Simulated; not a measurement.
**C$_{2}$H$_{10}$OSi$_{2}$ (SMILES O[SiH2]CC[SiH3]): density, localisation and related maps**

Input

```
crystal:
  periodic: [false, false, false]
  atoms:
    - {symbol: O, position_ang: [-1.575347, 1.267226, -1.187274]}
    - {symbol: Si, position_ang: [-0.754110, -0.073780, -1.685685]}
    - {symbol: C, position_ang: [-0.231314, -1.190407, -0.275048]}
    - {symbol: C, position_ang: [0.921254, -0.683710, 0.600640]}
    - {symbol: Si, position_ang: [0.561829, 0.840916, 1.636423]}
    - {symbol: H, position_ang: [-1.084123, 1.924487, -0.690656]}
    - {symbol: H, position_ang: [-1.694708, -0.801864, -2.572253]}
    - {symbol: H, position_ang: [0.468976, 0.310135, -2.452054]}
    - {symbol: H, position_ang: [0.045859, -2.148530, -0.734652]}
    - {symbol: H, position_ang: [-1.117746, -1.400160, 0.334961]}
    - {symbol: H, position_ang: [1.236836, -1.464404, 1.303072]}
    - {symbol: H, position_ang: [1.802557, -0.465963, -0.013869]}
    - {symbol: H, position_ang: [1.693626, 1.116063, 2.560637]}
    - {symbol: H, position_ang: [-0.685260, 0.667836, 2.427817]}
    - {symbol: H, position_ang: [0.389970, 2.051156, 0.777342]}
basis:
  gaussian: {orbitals: def2-TZVPP}
hamiltonian: {xc: pbe0, dispersion: d4}
output: {orbitals: {seedname: orbitals}}
```

Run with:

```sh
dft run in.yaml --threads 2 --pin off --events-out ev --progress --plain --max-ram 32768MiB --backend cuda --devices 0, --max-vram 18GiB
```

Geometry: PBE0-D4/def2-TZVP.

These are results of RKS PBE0-D4/def2-TZVPP, not measurements.

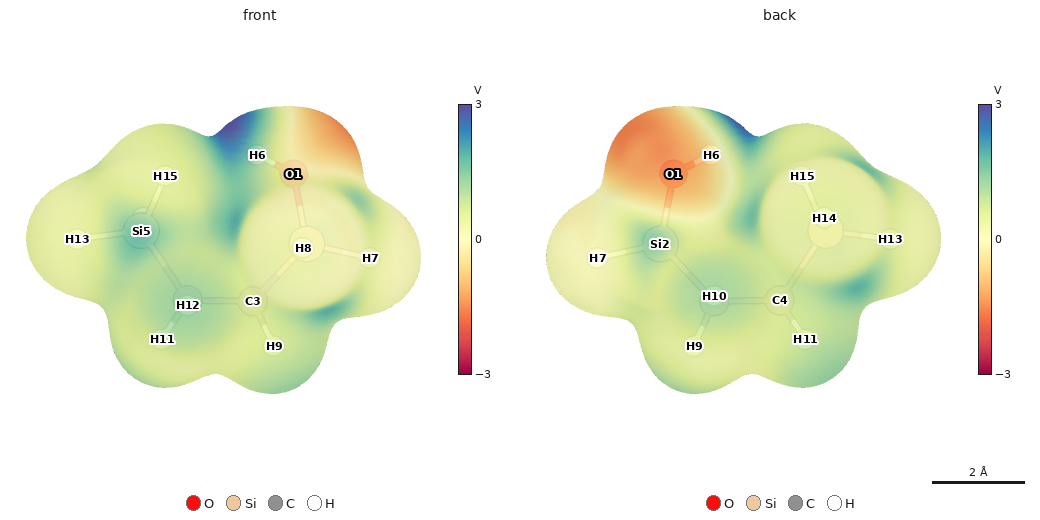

Figure 1. The molecular electrostatic potential painted on the density surface at 0.004 e/bohr³, seen from the front and from behind; red is negative and blue positive.

Question: Where is the surface potential most negative and most positive?

Answer: The most negative region (about −1.6 V) lies over O1, the most positive (about +2.8 V) over H6. O1 is a likely acceptor of a hydrogen bond.

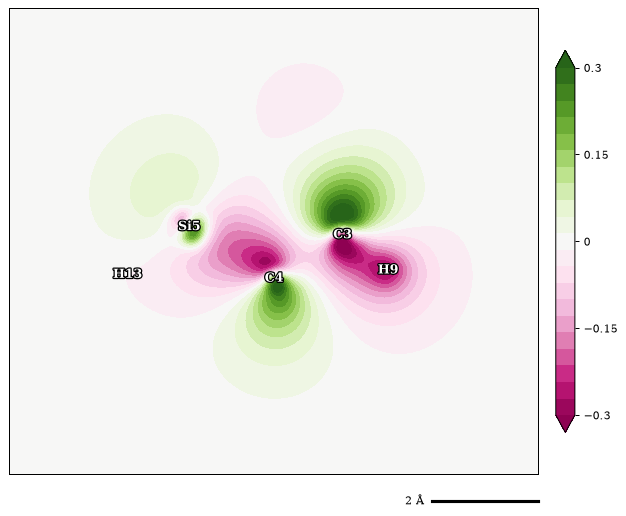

Figure 2. The HOMO on the plane of atoms C3, C4 and Si5 (values in Å⁻³ᐟ²; the overall sign is arbitrary).

Question: Where does this orbital lie, and at what energy?

Answer: Its weight (Hirshfeld) is mainly on C3 (about 25 %), O1 (about 20 %), Si2 (about 15 %), C4 (about 10 %) and H8 (about 5 %). Its energy is −8.07 eV.

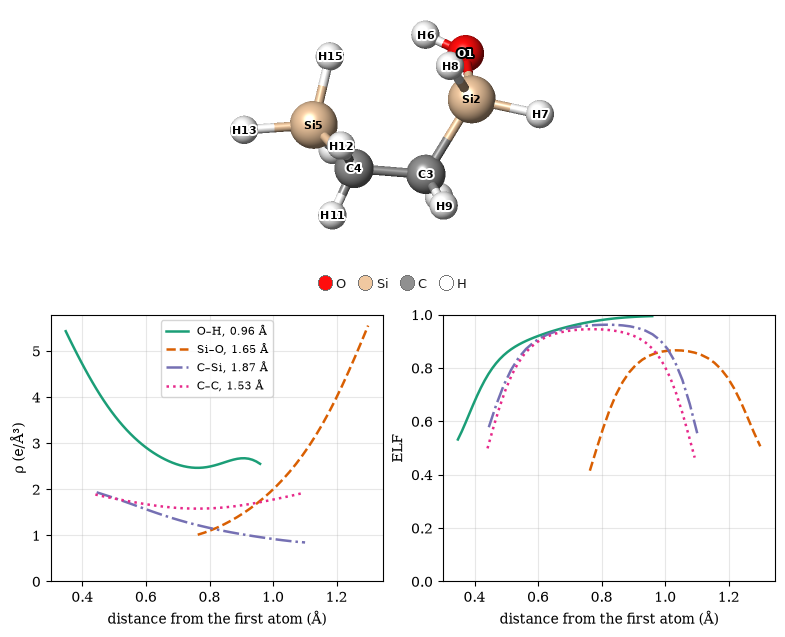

Figure 3. Total electron density and ELF along straight lines between neighbouring atoms. The curves leave out the atomic cores. The structure is drawn too.

Question: What kind of bonding do the profiles show?

Answer: O–H (0.96 Å): ρ at the midpoint is about 3.8 e/Å³; the ELF climbs to about 1 towards the hydrogen, as it does in any bond to H (an ordinary covalent bond to hydrogen).
Si–O (1.65 Å): ρ is about 1.2 e/Å³ halfway; the ELF peaks at about 0.85 between the atoms: a polar covalent bond.
C–Si (1.87 Å): the density is about 0.99 e/Å³ at the midpoint; the ELF peaks at about 0.95 between the atoms, as expected for localised, covalent bonding.
C–C (1.53 Å): ρ at the midpoint is about 1.6 e/Å³; the ELF peaks at about 0.95 between the atoms: a covalent bond.

Time and hardware: the PBE0-D4/def2-TZVPP single point behind this (15 atoms in its input) took 2.8 s (wall time) on one NVIDIA H100 GPU, with 2 threads of AMD EPYC 7R13. The host and GPU were shared, so the time is rough. The program was a development build.
